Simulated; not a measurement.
CH6F2NSi···H3Si

Input

```
crystal:
  periodic: [false, false, false]
  atoms:
    - {symbol: Si, position_ang: [-1.039029, 0.557987, 0.077118]}
    - {symbol: Si, position_ang: [1.080163, -1.710356, -0.186665]}
    - {symbol: F, position_ang: [-2.061135, -0.641333, -0.049287]}
    - {symbol: F, position_ang: [-2.018167, 1.781261, 0.442207]}
    - {symbol: C, position_ang: [-0.068916, 1.168337, -1.357261]}
    - {symbol: H, position_ang: [0.484513, -0.319829, 1.352195]}
    - {symbol: N, position_ang: [-0.239019, 0.441360, 1.736032]}
    - {symbol: H, position_ang: [1.309287, -3.020973, 0.514972]}
    - {symbol: H, position_ang: [0.399420, -2.129620, -1.462338]}
    - {symbol: H, position_ang: [2.455419, -1.328735, -0.670290]}
    - {symbol: H, position_ang: [0.084341, 0.372892, -2.086659]}
    - {symbol: H, position_ang: [0.919141, 1.498143, -1.026639]}
    - {symbol: H, position_ang: [-0.587376, 2.010709, -1.824201]}
    - {symbol: H, position_ang: [-0.853296, 0.009973, 2.424787]}
    - {symbol: H, position_ang: [0.134653, 1.310082, 2.115928]}
basis:
  gaussian: {orbitals: def2-TZVPP}
hamiltonian: {xc: pbe0, dispersion: d4}
output: {orbitals: {seedname: orbitals}}
```

Run with:

```sh
dft run in.yaml --threads 5 --pin off --events-out ev --progress --plain --max-ram 66560MiB --backend cuda --devices 0, --max-vram 37GiB
```

A transition-state structure; geometry: PBE0-D4/def2-TZVP.

Theory: RKS PBE0-D4/def2-TZVPP.

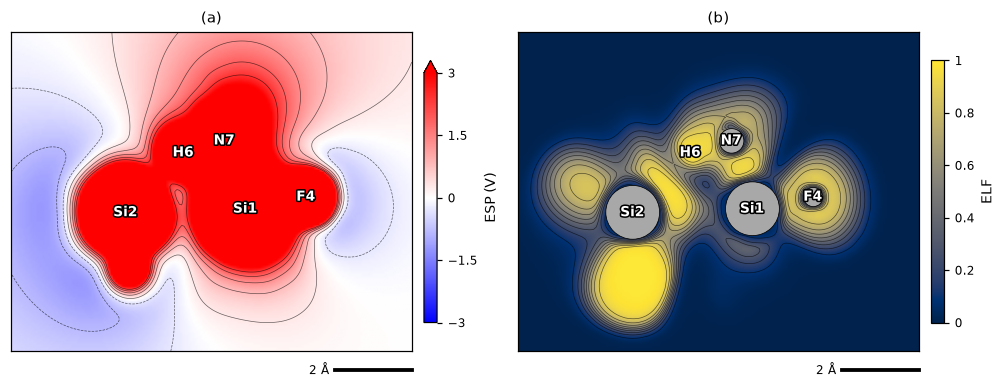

Figure 1. (a) electrostatic potential; (b) electron localisation function on the plane of atoms F4, Si1 and N7. Grey discs cover the atomic cores in the ELF map.

Read the bonding off the picture.

Answer. The plane passes through Si, F, H and N nuclei.
Si2···H6 (2.16 Å): the ELF peaks at about 0.95 between the atoms.
Si–F (1.61 Å): the ELF peaks at about 0.85 in the valence shell of F, 0.6 Å from its nucleus, and is about 0.55 at the midpoint.
Si–N (1.85 Å): the ELF peaks at about 0.95 between the atoms (a shared but strongly polarised pair).
The ELF also peaks beside F4, away from the bonds: lone-pair regions.
Outside the dense part of the complex the potential is most negative (−1.2 V) near H8, which lies off the plane.

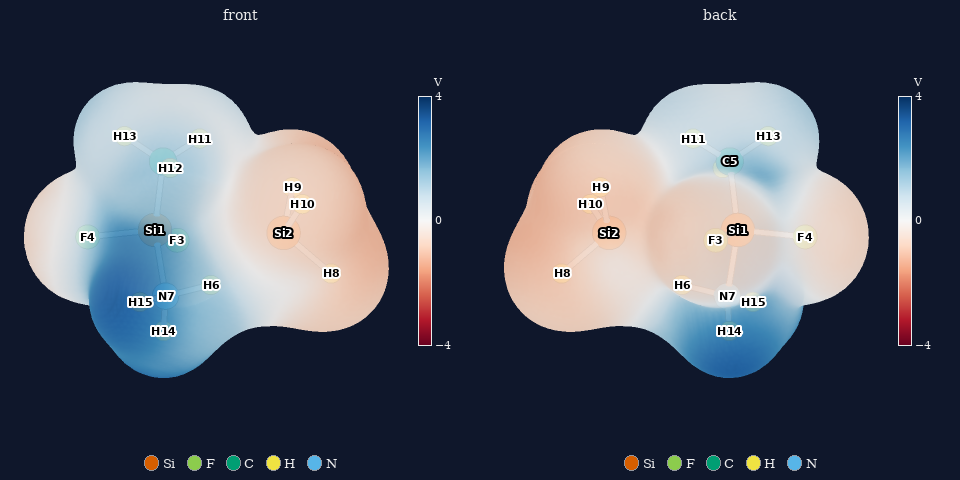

Figure 2. The molecular electrostatic potential painted on the density surface at 0.002 e/bohr³, seen from the front and from behind; red is negative and blue positive.

Describe the electrostatic potential map.

Answer. The most negative region (about −1.2 V, or −28 kcal/mol for a unit charge) lies over H8, H9 and H10, the most positive (about +3.2 V, or +74 kcal/mol for a unit charge) over H14 and H15.

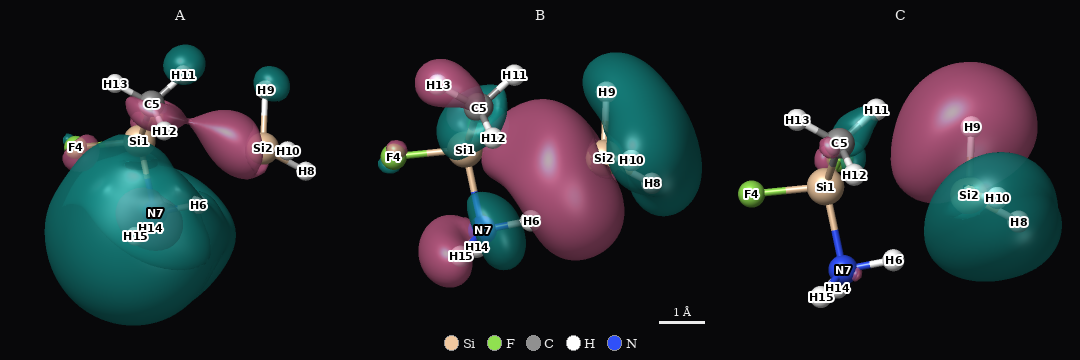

Figure 3. Three frontier orbitals at ±0.06 Å⁻³ᐟ² (teal and pink are the two phases), in no order.

Order the three orbitals by energy and name them.

Answer. C is the HOMO−1 (−8.27 eV). It lies mainly on Si2 (about 40 %), H9 (about 35 %) and H10 (about 15 %). B is the HOMO (−5.44 eV). By Hirshfeld shares it lies mainly on Si2 (about 50 %), N7 (about 10 %), H6 (about 10 %) and Si1 (about 10 %). A is the LUMO (−0.23 eV). It lies mainly on H15 (about 30 %), H14 (about 25 %), N7 (about 15 %) and Si1 (about 10 %).

What is the HOMO–LUMO gap?

Answer. 5.21 eV between the orbital energies.

Cost: the PBE0-D4/def2-TZVPP run behind this (15 atoms in its input) took 14 s on one NVIDIA H100 GPU, with 5 threads of AMD EPYC 7R13. The host and GPU were shared, so the time is rough. The program was a development build.
